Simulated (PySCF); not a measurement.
```csv
atom,x (Å),y (Å),z (Å)
F,2.4132,-0.0697,1.0423
C,1.7720,0.5289,-0.0188
C,0.6779,-0.3885,-0.5280
Se,-0.5477,0.5750,-1.7867
C,-1.8702,0.3827,-0.2995
F,-2.1274,1.5910,0.2939
Si,-0.7176,-0.7756,0.7279
F,-1.2302,-2.2863,0.5300
H,1.3628,1.4734,0.3547
H,2.5318,0.7301,-0.7810
H,1.1153,-1.2573,-1.0232
H,-2.8259,0.0033,-0.6685
H,-0.5584,-0.5067,2.1392
```

Geometry: GFN2-xTB.

The calculation used wB97X-D/def2-SVPD, SCF density, gas phase in PySCF 2.14.0.

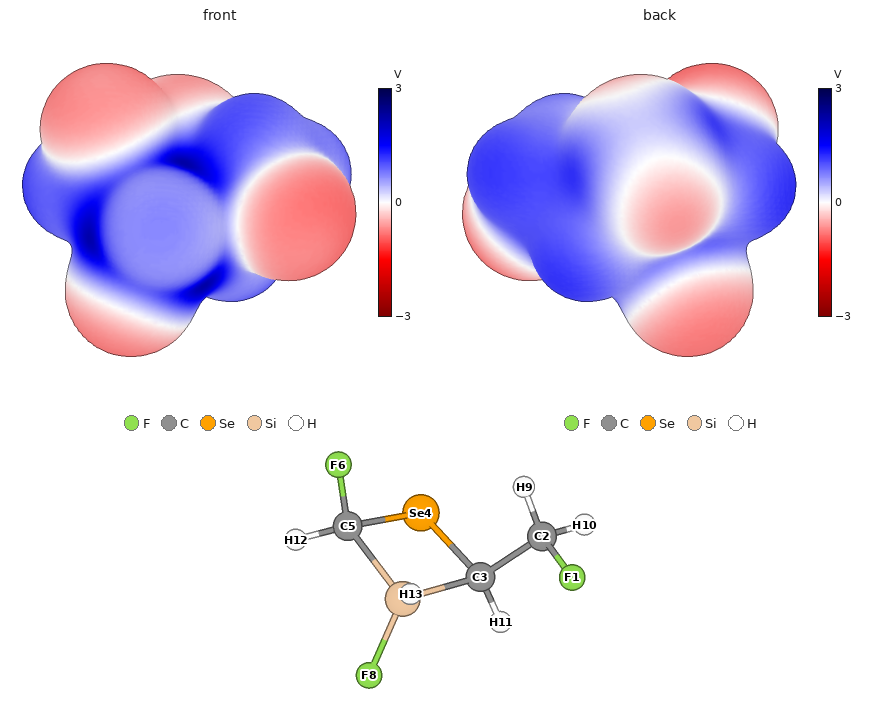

C3H5F3SeSi. The electrostatic potential painted on the density surface at 0.002 e/bohr³, seen from the front and from behind; the colour scale runs from red (negative) to blue (positive). The bare structure is drawn below in the same view.

### Which sites attract a positive test charge, and which a negative one?

A positive charge is drawn to the negative regions and a negative charge to the positive ones. The most negative region (about −0.8 V) lies over F1 and F6, the most positive (about +2.1 V) over Si7.

### How polar is the molecule by this calculation?

Its dipole moment is 0.56 D.

The TDDFT wB97X-D/def2-SVPD run behind this (13 atoms in its input) needed 88 s on one thread of Arm Neoverse V2, with a peak memory of 0.99 GiB. The host was shared with other jobs.
